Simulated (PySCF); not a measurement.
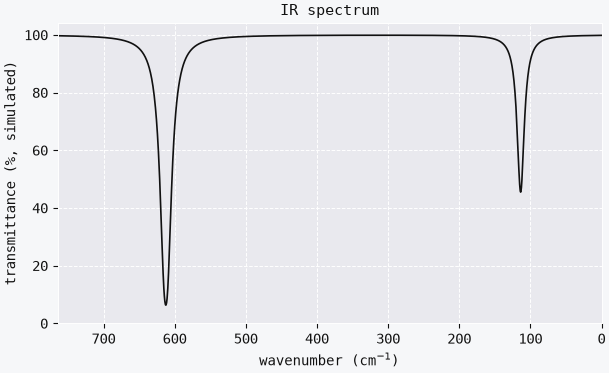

Unscaled harmonic wavenumbers and double-harmonic intensities, PBE0/def2-TZVP with PySCF 2.14.0, isolated molecule. Structures are the lowest points that the searches found. Degenerate modes count as one line, with their intensities summed. Lorentzian lines of 10 cm⁻¹ full width. Close modes add up in the curve.

Whose IR spectrum is this?
A. GaCl₂⁺, singlet
B. SF₆, singlet
C. SO₃, singlet

Option A. It has its most intense lines at 612.5 and 113.7 cm⁻¹.

Known limits of this run: no scalar relativity.

Time and hardware: 3 of the runs behind this (PySCF; inputs of 3 to 7 atoms) took 8.9 to 66 s of wall time each, on 4 threads of various Arm Neoverse and Intel Xeon processors. The hosts were shared, so the times are rough.
